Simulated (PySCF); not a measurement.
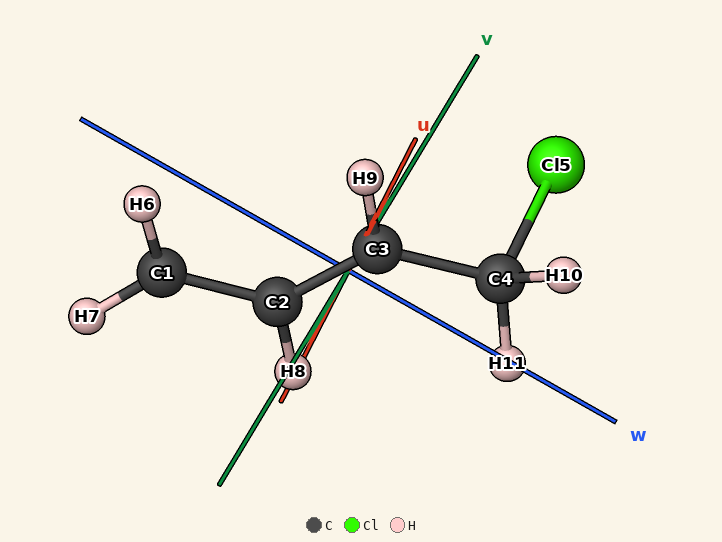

The lines u, v and w are the principal axes of the g tensor. State: neutral, doublet. The geometry was computed by an optimisation with GFN2-xTB. No frequency run is at hand to confirm it as a minimum. Properties computed with UKS B3LYP, pcH-1 on C Cl H, non-relativistic, mean-field spin-orbit, GIAO (PySCF 2.14.0).

> Along which axis does g lie farthest from the free-electron value?

Along w: the shift is 1183 ppm.

Give the principal values and shifts.

```
axis        g  shift (ppm)
   u  2.00116        −1158
   v  2.00228          −38
   w  2.00350         1183
```

Time and hardware: the PySCF run behind this (11 atoms in its input) took 42 s on one thread (processor not recorded).
